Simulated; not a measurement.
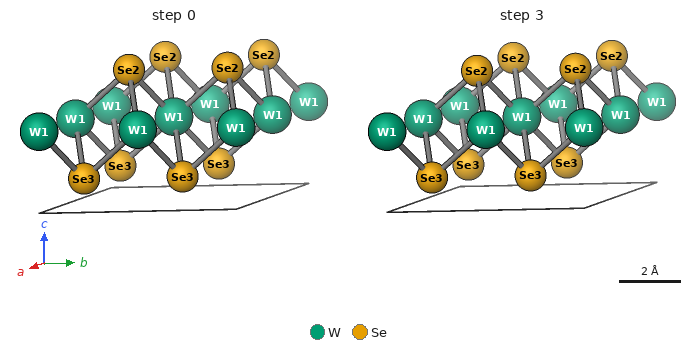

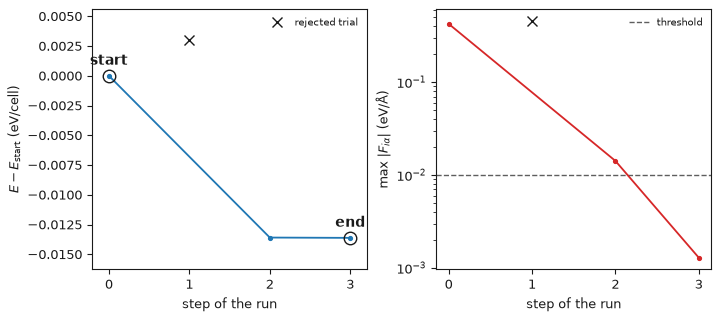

First and last geometry of a relaxation of a slab of composition WSe$_{2}$, with the history of the run. A ball-and-stick model of the 2 × 2 repeat of the cell, outlined in the plane, without the vacuum, seen slightly off an axis.

Level of theory: DFT PBE+D3(BJ), scalar-relativistic, plane waves, PAW; settings changed.

The input:
```yaml
crystal:
  lattice:
    - [3.3077971631, 0.0, 0.0]
    - [-1.6538985815, 2.8646363738, 0.0]
    - [0.0, 0.0, 32.0]
  atoms:
    - { symbol: W, position: [0.0, 0.0, 0.5] }
    - { symbol: Se, position: [0.3333333333, 0.6666666667, 0.5543750557] }
    - { symbol: Se, position: [0.6666666667, 0.3333333333, 0.4456249443] }
  periodic: [true, true, false]
basis:
  ecutwfc: "44.1 Ry"
kpoints:
  mp_grid: { grid: [12, 12, 1] }
hamiltonian:
  xc: pbe
  dispersion: d3bj
scf:
  occupations: { method: cold, width: 0.001 }
output:
  forces: true
  eigenvalues: true
  stress: true
relax:
  adjacent_minimum: "off"
  f_tol: 0.01
  max_steps: 40
```

Command:
```bash
dft run input.yaml --threads 1 --pin off --max-ram 2560MiB --backend cpu --events-out ev --progress --plain --runs-dir out
```

What do the curves and the structures tell?

Answer. It converged. The largest moves relative to the layer's centre, 0.035 Å, are those of Se2 and Se3. Se2 goes along the normal (−c). W stays in place. The lattice vectors keep their values. Near-neighbour distances that change, for instance: W1–Se2 2.584 → 2.560 Å. After 2 accepted moves (3 points after the start) the energy has fallen by 13.6 meV per cell of the calculation. The largest force component goes from 0.43 to 0.0013 eV/Å. The line search rejected the trial step at point 1 of the run.

```
step  E − E(0), meV/atom  largest force component, eV/Å      note
   0                0.00                         0.4255          
   1                0.99                         0.4609  rejected
   2               -4.53                         0.0142          
   3               -4.54                         0.0013
```

Time and hardware: the run behind this (3 atoms in its input) took 77 s of wall time on one thread of Arm Neoverse V1, with a peak memory of 0.7 GiB. The host was shared with other jobs. The program was a development build.
